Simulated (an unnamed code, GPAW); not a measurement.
# Geometry or basis: what sets the conductance of a Na chain with two Fe atoms in line, part 2 of 4

Aim: the conductance of a Na chain with two Fe atoms in line after relaxation, and whether geometry, basis or functional moves it most.

GPAW 26.7.0 and the unnamed code; unnamed-code plane waves; relaxation of the junction with the lead ends held; PAW set soft_1 (the session's first sound run).

So far: Starting point; Relaxation.

### Step 2. Relaxation (continued)

The steps of the relaxation (22 of 36):

| step | energy less that of the first step (eV) | largest force component (eV/Å) |
| --- | --- | --- |
| 1 | 0.0000 | 2.1429 |
| 3 | -0.3116 | 0.4379 |
| 4 | -0.3215 | 0.2394 |
| 6 | -0.3493 | 0.1166 |
| 8 | -0.3814 | 0.0973 |
| 9 | -0.3900 | 0.0330 |
| 11 | -0.3972 | 0.1011 |
| 13 | -0.4028 | 0.1660 |
| 14 | -0.4052 | 0.1757 |
| 16 | -0.4090 | 0.0771 |
| 18 | -0.4101 | 0.0202 |
| 19 | -0.4108 | 0.0634 |
| 21 | -0.4127 | 0.1260 |
| 23 | -0.4161 | 0.0664 |
| 24 | -0.4183 | 0.0877 |
| 26 | -0.4232 | 0.0761 |
| 28 | -0.4364 | 0.0483 |
| 29 | -0.4427 | 0.0256 |
| 31 | -0.4663 | 0.0518 |
| 33 | -0.5351 | 0.0762 |
| 34 | -0.5526 | 0.0815 |
| 36 | -0.5677 | 0.0279 |

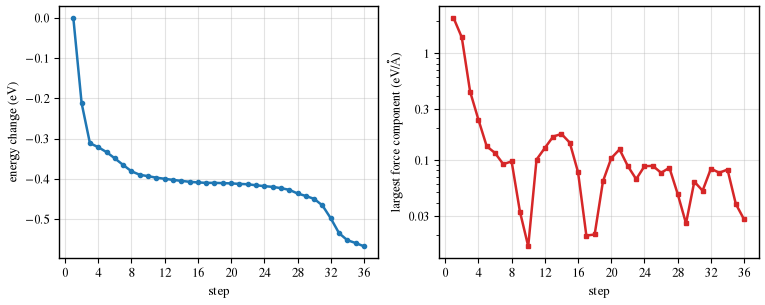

Energy and largest force along the relaxation.

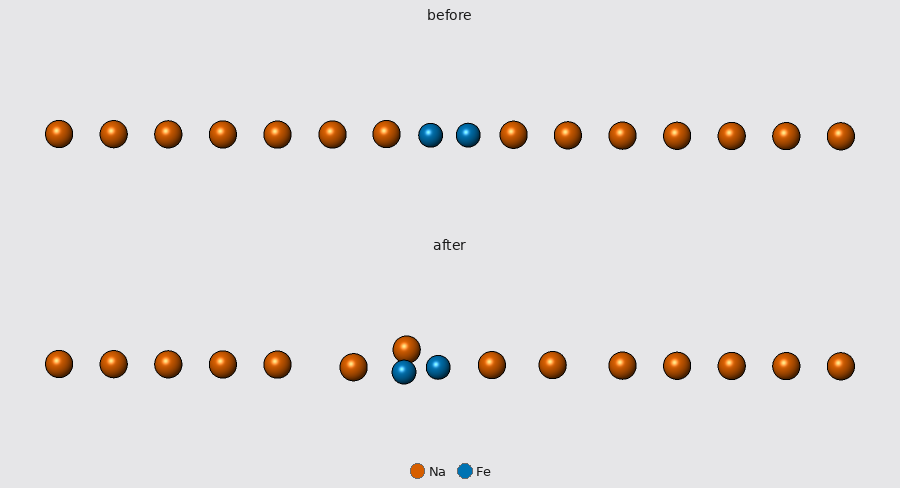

The structure before and after the relaxation, drawn at the same scale.

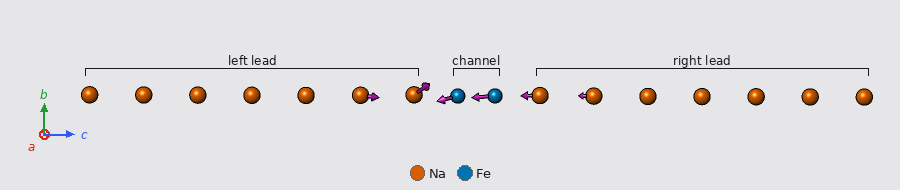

Displacements in the relaxation, scaled; the longest in the cell stands for 2.15 Å.

The atoms that moved most (Å):

| atom | dx | dy | dz | length |
| --- | --- | --- | --- | --- |
| Na7 | 1.690 | 0.823 | 1.043 | 2.150 |
| Fe9 | -0.283 | -0.130 | -1.785 | 1.812 |
| Fe8 | -0.769 | -0.393 | -1.528 | 1.755 |
| Na6 | -0.222 | -0.154 | 1.296 | 1.324 |
| Na10 | -0.029 | -0.023 | -1.310 | 1.310 |
| Na11 | -0.018 | 0.013 | -0.918 | 0.919 |

Numbers from this step:

- free energy: -29756.7739 eV
- smearing term TS: 0.3536 eV
- magnetization: 6.089 μB
- absolute magnetization: 8.158 μB
- symmetry operations: 1

Site moment by atom:

| atom | site moment (μB) |
| --- | --- |
| Na1 | 0.00 |
| Na2 | 0.00 |
| Na3 | 0.00 |
| Na4 | 0.00 |
| Na5 | 0.01 |
| Na6 | -0.02 |
| Na7 | -0.04 |
| Fe8 | 2.67 |
| Fe9 | 2.76 |
| Na10 | -0.01 |
| Na11 | 0.00 |
| Na12 | -0.01 |
| Na13 | 0.00 |
| Na14 | 0.00 |
| Na15 | 0.00 |
| Na16 | 0.00 |

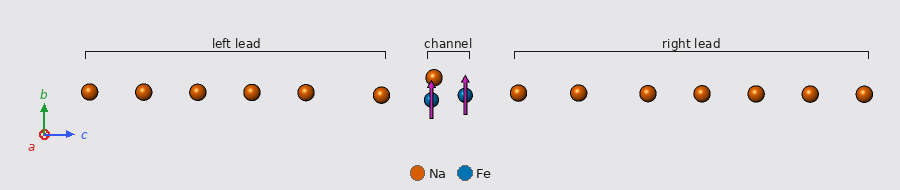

Site moment as arrows, the longest 2.76 μB. Up and down stand for the sign. Arrows give size and sign along the axis of quantisation, drawn up and down the page.

The relaxation lowered the energy of the cell by 0.568 eV.

### Step 3. Plane-wave reference (PBE)

Plane waves give the reference curve, free of the bias of atom-centred orbitals.

This step: unnamed-code plane waves; Landauer transmission by layers, zero bias; PAW set soft_1 (unnamed code).

input.yaml reads:

```yaml
crystal:
  lattice:
    - [9.0, 0.0, 0.0]
    - [0.0, 9.0, 0.0]
    - [0.0, 0.0, 50.558]
  atoms:
    - { symbol: Na, position: [0.5, 0.5, 0.0326357846] }
    - { symbol: Na, position: [0.5, 0.5, 0.0979073539] }
    - { symbol: Na, position: [0.5, 0.5, 0.1631789232] }
    - { symbol: Na, position: [0.5, 0.5, 0.2284504925] }
    - { symbol: Na, position: [0.5, 0.5, 0.2937220618] }
    - { symbol: Na, position: [0.4734031107, 0.4849435005, 0.3852496115] }
    - { symbol: Na, position: [0.69116465, 0.5975368501, 0.4446676277] }
    - { symbol: Fe, position: [0.4163767486, 0.4551597765, 0.446586998], spin: 3.0 }
    - { symbol: Fe, position: [0.4662081859, 0.4860001932, 0.4864933051], spin: 3.0 }
    - { symbol: Na, position: [0.4961147812, 0.5011521452, 0.5501664685] }
    - { symbol: Na, position: [0.4999451039, 0.5025837439, 0.6227397361] }
    - { symbol: Na, position: [0.5, 0.5, 0.7062779382] }
    - { symbol: Na, position: [0.5, 0.5, 0.7715495075] }
    - { symbol: Na, position: [0.5, 0.5, 0.8368210768] }
    - { symbol: Na, position: [0.5, 0.5, 0.9020926461] }
    - { symbol: Na, position: [0.5, 0.5, 0.9673642154] }
magnetization:
  spin_polarized: true
kpoints:
  mp_grid: { grid: [1, 1, 2] }
hamiltonian:
  xc: pbe
  pseudopotentials: { kind: paw, paw: { folder: soft_1 } }
scf:
  occupations: { method: fermi_dirac, width: 0.1 }
output:
  transmission:
    leads: [[0, 1]]
    e_range: [-2, 2]
    de: 0.025
    kmesh: [1, 1]
    reduced_basis: true
  write_potential: true
  write_density: true
  volumetric_format: npy
  elf: true
```

Launch:

```bash
> dft run input.yaml --threads 4 --pin off --max-ram 8192MiB --backend cpu --events-out ev --progress --plain --runs-dir out
```

Numbers of over 12 decimals in the logs are rounded to 6 here.

The program printed:

```text
[...]
Crystal: 16 atoms, lattice volume = 4095.198 Å³
Basis set: ecut = 420 eV, 79949 PW (Γ)
Bands: 99, of which v1, the nominal top of the filled ones, is band 79 counted from 1 (78 counted from 0)
Symmetry: 1 space group operations
[...]
k-points: 2
[...]
Starting moments: Σ|m| = 6 μB on 2 of 16 sites
[...]
SCF iter   1: F=—  HF=-29754.509638 eV  |F-HF|=—  |Δ(HF+E_count)|=         —  Δρ=9.56e-3 (↑8.06e-3 ↓9.56e-3)  dr2=5.43e1  dr2_m=8.44e-2  M=5.866 μB ∫|m|=6.133 μB  β_m=0.30  ethr=3.10e-3  ⟨swp⟩=19.5  Hψ=2403  notcnv=0
[...]
SCF iter  23: F=-29756.774305 eV  HF=-29756.774305 eV  |F-HF|=1.32e-8  |Δ(HF+E_count)|=   2.21e-7  Δρ=6.09e-7 (↑3.85e-7 ↓6.09e-7)  dr2=4.49e-8  dr2_m=4.11e-9  M=6.088 μB ∫|m|=8.159 μB  ethr=5.00e-11  ⟨swp⟩=14.0  Hψ=1943  notcnv=0
SCF 1 converged in 23 iterations: F = -29756.774305 eV  dr2 = 4.49e-8
[...]
transmission: 128 of 768 steps passed
transmission: 192 of 768 steps passed
[...]
transmission: 768 of 768 steps passed
[...]
SCF iter   4: F=—  HF=-29756.774305 eV  |F-HF|=—  |Δ(HF+E_count)|=   1.21e-7  Δρ=2.38e-6 (↑1.44e-6 ↓2.38e-6)  dr2=2.69e-6  dr2_m=1.09e-8  M=6.088 μB ∫|m|=8.158 μB  β_m=0.36  ethr=2.85e-11  ⟨swp⟩=1.0  Hψ=1145  notcnv=0
WARN: The output density's exchange-correlation potential varies sharply where the density is thin. Do not read a vacuum level from v_tot or v_xc, or from such a field of the output density. On a cell that repeats whose density bears no net charge and no dipole along the vacuum's axis use v_es (v_loc + v_h of the components); under efield.dipole_correction with no amplitude use v_es + v_field, which holds any externa [...]
SCF converged after 23 iterations
Magnetization: 6.0881 μB (82.0441 up, 75.9559 down)
Absolute magnetization: 8.1655 μB (∫|ρ↑−ρ↓|, with the PAW one-centre terms)
[...]
Per-site moments (μB) at R_I (Å): [(0.00237684, 1.361250), (-0.00154098, 1.361250), (0.00467222, 1.361250), (-0.00271045, 1.361250), (0.00695061, 1.361250), (-0.017962, 1.301309), (-0.038414, 1.149652), (2.674036, 0.860220), (2.759710, 0.860220), (-0.013679, 1.333735), (0.00326981, 1.513604), (-0.00897707, 1.361250), (0.00190201, 1.361250), (-0.00200923, 1.361250), (0.00178237, 1.361250), (-0.00119279, 1.361250)]
Free energy (F): -29756.774305 eV
[...]
Internal energy: -29756.420953 eV  (E = F + TS)
E sigma→0 (E₀):  -29756.597629 eV
Entropy (-TS):   -0.353352 eV (-22.085 meV/atom)
Fermi energy:    -2.209679 eV
[...]
--- Band table (eV) ---
  k-point 0 ↑: bands = [... 75 lower, -3.2663, -3.0703, -2.9828, -2.8533, -2.6602, -2.5428, -2.2756, -2.1703, ... 16 higher]
  k-point 1 ↑: bands = [... 75 lower, -3.2663, -3.0693, -2.9867, -2.8425, -2.6912, -2.4758, -2.3777, -2.0343, ... 16 higher]
  k-point 0 ↓: bands = [... 75 lower, -2.3248, -2.0856, -1.9498, -1.7619, -1.7006, -1.6880, -1.4967, -1.3109, ... 16 higher]
  k-point 1 ↓: bands = [... 75 lower, -2.4043, -1.9991, -1.9454, -1.8749, -1.7616, -1.5650, -1.4264, -1.3610, ... 16 higher]
--- Transmission ---
  basis      : 717 plane waves across, 64 finite elements along
  points     : 1, standing for a mesh of 1 x 1
  filling    : by the input's occupations and mesh, since the crystals that have channels conduct as metals do. If one of these is a semiconductor, that mesh has misplaced its level
  energies   : 161 from -2.000000 to 2.000000 eV about the Fermi level, 0.025000 eV apart; the leads are filled to 0.000000 eV, and channels, transmission and decay are at 0.000000 eV
  crystal 0  : Na1, at the sites [0, 1], period 3.3000 Å, over 33.00 Å; its Hamiltonian steps by up to 13.1 meV
    offset         : up to 0.0000 Å between an atom of the period and one for which it stands
    filled         : 10.6 meV over the level at which it is neutral
    channels       : 1.000000e0 up, 1.000000e0 down
    conductance    : 9.5655e13 S/m² at 300 K; may be off by some 0.0 % by where its bands' edges are placed, 0.0 % from the distance to neutral
  junction   : crystal 0 to crystal 0, -0.00 to 47.26 Å
    transmission   : 5.450960e-1 up, 1.013341e-1 down
    error estimate : 5.527025e-5 up, 6.144597e-6 down from the reduction of the transverse basis, at the most 4.130124e-3 at 0.475000 eV
    conductance    : 3.1791e13 S/m² at 300 K (3.1785e13 on every other energy)
    error estimate : 0.0 % from the energy spacing and 0.0 % from band edges of the leads and from resonances (wavevectors taken as independent; lower de), 0.0 % from the reduction of the transverse basis, 2.0 % from the steps of its leads' Hamiltonians or their offsets (lay more layers), 0.6 % from the distance to neutral
    resistance     : 1.5239e-2 Ω µm² beyond half of each lead's own
```

It took 6.5 min on 4 threads of Arm Neoverse V1, shared host; peak memory 6.8 GiB.

This step gave:

```
free energy                                      : -29756.7743 eV
smearing term TS                                 : 0.3534 eV
magnetization                                    : 6.088 μB
absolute magnetization                           : 8.165 μB
lead level                                       : 0 eV from the Fermi level
transmission at the Fermi level, spin up         : 0.5451
transmission at the Fermi level, spin down       : 0.1013
lead channels, spin up                           : 1
lead channels, spin down                         : 1
step of the potential along the lead             : 13.1 meV
offset of the lead                               : 0 Å
filling of the lead less its bulk value, in size : 10.6 meV
conductance                                      : 0.3323 G₀
```

Each spin. Transmission, zone mean against energy, zero at the Fermi level:

| energy (eV) | T, spin up | T, spin down |
| --- | --- | --- |
| -2.000 | 0 | 0 |
| -1.800 | 0 | 0 |
| -1.600 | 0 | 0 |
| -1.400 | 0 | 0 |
| -1.200 | 0 | 0 |
| -1.000 | 0 | 0 |
| -0.800 | 0.00196 | 3.1e-4 |
| -0.600 | 0.0188 | 0.125 |
| -0.400 | 0.154 | 0.452 |
| -0.200 | 0.471 | 0.420 |
| 0.000 | 0.545 | 0.101 |
| 0.200 | 0.763 | 0.253 |
| 0.275 | 0.889 | 0.525 |
| 0.400 | 0.296 | 0.897 |
| 0.600 | 0.893 | 0.815 |
| 0.800 | 0.916 | 0.740 |
| 1.000 | 0.970 | 0.638 |
| 1.200 | 0.933 | 0.455 |
| 1.400 | 0.920 | 0.838 |
| 1.500 | 0.958 | 0.997 |
| 1.550 | 0.997 | 0.988 |
| 1.600 | 0.0591 | 0.974 |
| 1.800 | 1.00 | 0.932 |
| 1.900 | 1.00 | 1.00 |
| 1.950 | 1.07 | 0.983 |
| 2.000 | 0.970 | 0.897 |

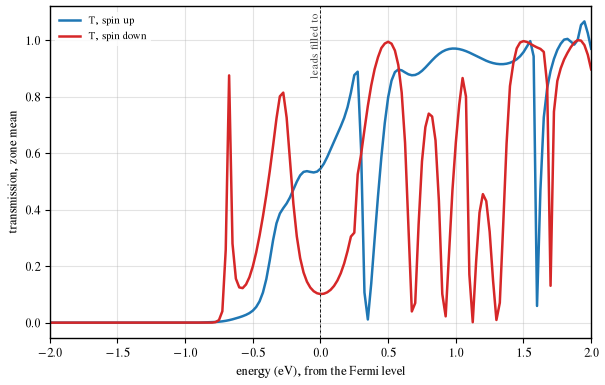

Transmission, zone mean, plotted against energy.

Each spin. The open channels, zone mean by energy, zero at the Fermi level:

| energy (eV) | channels, spin up | channels, spin down |
| --- | --- | --- |
| -1.000 | 0 | 0 |
| -0.800 | 1 | 1 |
| -0.600 | 1 | 1 |
| -0.400 | 1 | 1 |
| -0.200 | 1 | 1 |
| 0.000 | 1 | 1 |
| 0.200 | 1 | 1 |
| 0.400 | 1 | 1 |
| 0.600 | 1 | 1 |
| 0.800 | 1 | 1 |
| 1.000 | 1 | 1 |
| 1.200 | 1 | 1 |
| 1.400 | 1 | 1 |
| 1.600 | 1 | 1 |
| 1.800 | 3 | 3 |
| 2.000 | 3 | 3 |

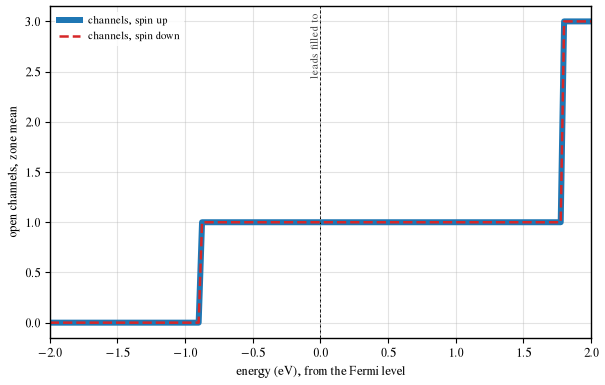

Open channels, zone mean, plotted against energy.

At 0.0000 eV from the Fermi level; k in fractions of b1, b2; points that symmetry leaves. k resolved, by row:

| spin | k1 | k2 | weight | t_junction_0 | channels_crystal_0 |
| --- | --- | --- | --- | --- | --- |
| up | 0 | 0 | 1 | 0.5451 | 1 |
| dn | 0 | 0 | 1 | 0.1013 | 1 |

Crystal 0, spin up, k parallel (0, 0); distinct values, listed up to 1.5 1/Å. Table of Im kz of the slowest decaying states by energy, zero at the Fermi level:

| energy (eV) | decay 1 (Å⁻¹) | decay 2 (Å⁻¹) | decay 3 (Å⁻¹) | decay 4 (Å⁻¹) |
| --- | --- | --- | --- | --- |
| -2.000 | 0.530 | 1.02 | 1.08 | 1.16 |
| -1.500 | 0.395 | 0.947 | 1.02 | 1.10 |
| -1.000 | 0.171 | 0.872 | 0.958 | 1.04 |
| -0.500 | 0.790 | 0.889 | 0.977 | 1.13 |
| 0.000 | 0.698 | 0.814 | 0.907 | 1.07 |
| 0.500 | 0.592 | 0.732 | 0.831 | 1.00 |
| 1.000 | 0.463 | 0.638 | 0.748 | 0.935 |
| 1.500 | 0.280 | 0.527 | 0.655 | 0.862 |
| 2.000 | 0.384 | 0.545 | 0.782 | 0.859 |

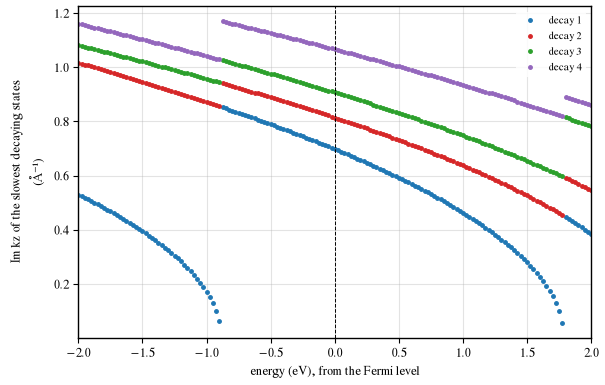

Im kz of the slowest decaying states against energy.

Crystal 0, spin up, k parallel (0, 0). The Re kz of states that move upwards by energy, zero at the Fermi level:

| energy (eV) | channel 1 (Å⁻¹) | channel 2 (Å⁻¹) | channel 3 (Å⁻¹) |
| --- | --- | --- | --- |
| -1.000 | - | - | - |
| -0.500 | 0.314 | - | - |
| 0.000 | 0.478 | - | - |
| 0.500 | 0.601 | - | - |
| 1.000 | 0.704 | - | - |
| 1.500 | 0.797 | - | - |
| 2.000 | 0.241 | 0.241 | 0.892 |

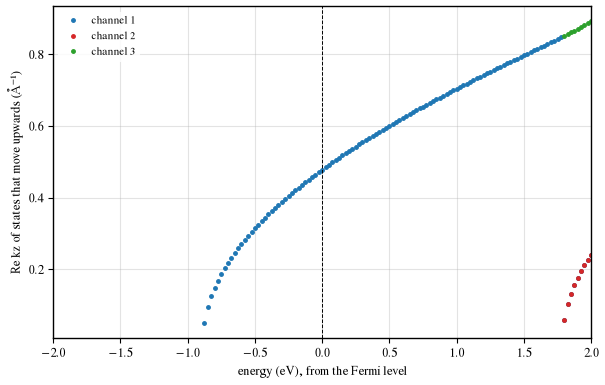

Re kz of states that move upwards against energy.

Crystal 0, spin dn, k parallel (0, 0); distinct values, listed up to 1.5 1/Å. The Im kz of the slowest decaying states by energy, zero at the Fermi level:

| energy (eV) | decay 1 (Å⁻¹) | decay 2 (Å⁻¹) | decay 3 (Å⁻¹) | decay 4 (Å⁻¹) |
| --- | --- | --- | --- | --- |
| -2.0000 | 0.529 | 1.02 | 1.08 | 1.16 |
| -1.7500 | 0.466 | 0.982 | 1.05 | 1.13 |
| -1.5000 | 0.393 | 0.946 | 1.02 | 1.10 |
| -1.2500 | 0.302 | 0.909 | 0.989 | 1.07 |
| -1.0000 | 0.167 | 0.871 | 0.957 | 1.04 |
| -0.7500 | 0.831 | 0.923 | 1.01 | 1.15 |
| -0.5000 | 0.789 | 0.888 | 0.976 | 1.13 |
| -0.2500 | 0.744 | 0.852 | 0.942 | 1.10 |
| 0.0000 | 0.697 | 0.814 | 0.906 | 1.07 |
| 0.2500 | 0.646 | 0.773 | 0.869 | 1.03 |
| 0.5000 | 0.591 | 0.731 | 0.831 | 1.00 |
| 0.7500 | 0.530 | 0.686 | 0.790 | 0.969 |
| 1.0000 | 0.461 | 0.637 | 0.747 | 0.934 |
| 1.2500 | 0.380 | 0.584 | 0.702 | 0.899 |
| 1.5000 | 0.277 | 0.526 | 0.654 | 0.861 |
| 1.7500 | 0.0919 | 0.460 | 0.601 | 0.822 |
| 2.0000 | 0.383 | 0.544 | 0.781 | 0.859 |

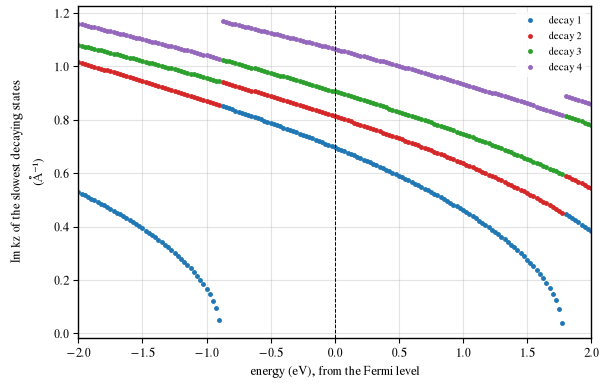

Im kz of the slowest decaying states against energy.

Crystal 0, spin dn, k parallel (0, 0). The Re kz of states that move upwards by energy, zero at the Fermi level:

| energy (eV) | channel 1 (Å⁻¹) | channel 2 (Å⁻¹) | channel 3 (Å⁻¹) |
| --- | --- | --- | --- |
| -1.000 | - | - | - |
| -0.800 | 0.152 | - | - |
| -0.600 | 0.273 | - | - |
| -0.400 | 0.355 | - | - |
| -0.200 | 0.422 | - | - |
| 0.000 | 0.480 | - | - |
| 0.200 | 0.532 | - | - |
| 0.400 | 0.579 | - | - |
| 0.600 | 0.624 | - | - |
| 0.800 | 0.665 | - | - |
| 1.000 | 0.705 | - | - |
| 1.200 | 0.743 | - | - |
| 1.400 | 0.780 | - | - |
| 1.600 | 0.816 | - | - |
| 1.800 | 0.0719 | 0.0719 | 0.853 |
| 2.000 | 0.244 | 0.244 | 0.893 |

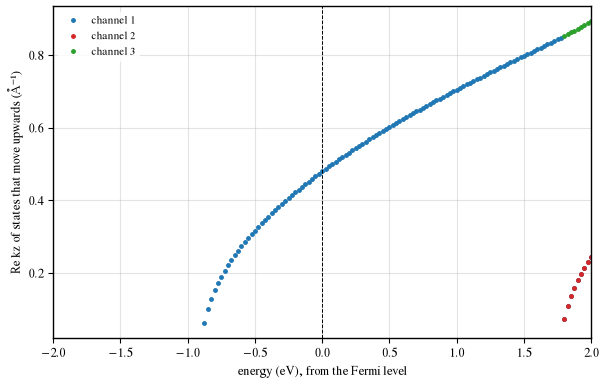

Re kz of states that move upwards, plotted against energy.

The electrostatic potential energy of an electron (with the applied field's), less the Fermi level, planar mean oscillates, so the rows of the table below give means over windows of 5 Å about each position, cut where the curve ends. Its maxima inside the range that stand out by 2 % of the span (Å: eV): 3.2: 2.90, 6.6: 2.92, 9.8: 2.88, 13.2: 2.94, 17.0: 2.80, 20.8: 2.45, 23.7: 2.26, 26.1: 2.92, 29.8: 2.98, 33.6: 2.96, 37.4: 2.94, 40.6: 2.89, 44.0: 2.91, 47.2: 2.90. Its first 14 minima: 1.7: 1.39, 4.9: 1.39, 8.3: 1.39, 11.5: 1.39, 14.9: 1.30, 19.5: 1.01, 22.5: -0.691, 24.6: 1.23, 27.8: 1.26, 31.5: 1.35, 35.7: 1.33, 39.0: 1.40, 42.3: 1.38, 45.6: 1.39.

Table of electrostatic potential energy of an electron (with the applied field's), less the Fermi level, planar mean by z; means over each step:

| z (Å) | electrostatic potential energy of an electron (with the applied field's), less the Fermi level, planar mean (eV) |
| --- | --- |
| 0 | 2.28 |
| 5 | 2.54 |
| 10 | 2.27 |
| 15 | 2.49 |
| 20 | 1.83 |
| 25 | 1.92 |
| 30 | 2.30 |
| 35 | 2.55 |
| 40 | 2.36 |
| 45 | 2.47 |
| 50 | 2.34 |

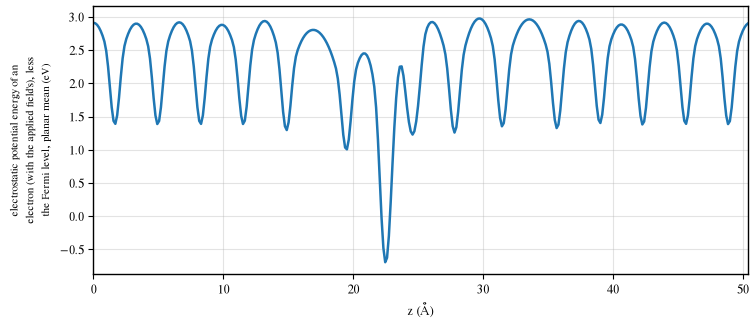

Electrostatic potential energy of an electron (with the applied field's), less the Fermi level, planar mean against z.

(Continued in part 3 of 4.)

[Logs are printed without paths, hosts, clocks, repeated set-up lines and the standing remarks that a program may print on its own settings, such as how far it seeks lower states.]

[Hosts, paths, dates, database ids (printed as entryN), source tags and the programs' standing remarks are cut or masked in the printed files.]
